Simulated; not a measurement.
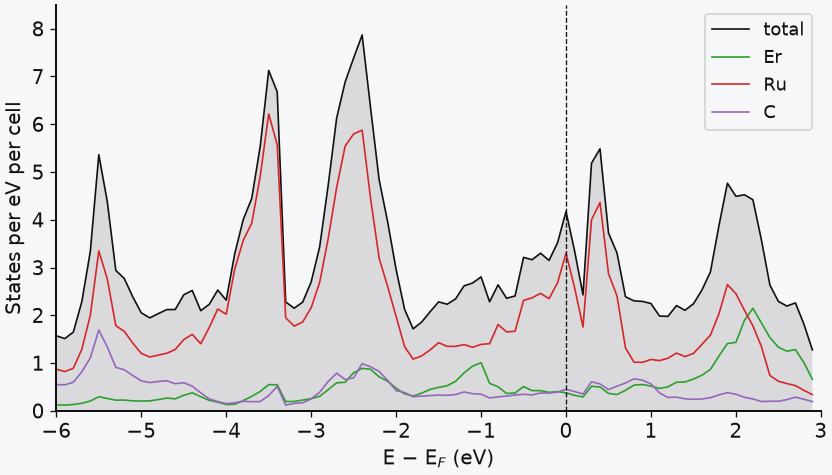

Density of states. Energies are counted from the Fermi level. The partial curves are projected on Löwdin-orthogonalised atomic shells.

System: ErRu₂C, space group P6/mmm, 4 atoms in the cell.

Computed with an electronic-structure code: DFT PBE, scalar-relativistic, plane waves, PAW; 4f electrons in the core of a trivalent norm-conserving potential, no spin polarisation, 12×12×10 k mesh, 770 eV cutoff, Gaussian smearing of 0.1 eV.

### What is the density of states at the Fermi level?

It is a metal. The density of states at the Fermi level isn't well fixed here: it changes fast, and within 0.3 eV it runs from 2.4 to 5.2 per eV and cell.

### What carries the states at the Fermi level?

By projected weight, the states within 0.3 eV of the Fermi level are Ru (75 %).

The open f shell carries no moment in this run, so this isn't likely the ground state. The structure is an invented one, so it need not be a known or stable phase. Spin-orbit coupling is left out, which matters for Er.

The PBE single point behind this (4 atoms in its input) took 2.4 min on one thread of Arm Neoverse N1, with a peak memory of 0.89 GiB. Command: `dft run input.yaml --threads 1 --pin off --max-ram 2560MiB --backend cpu --events-out ev --progress --plain --runs-dir out`. The host was shared, so the time is rough. The program was a development build.
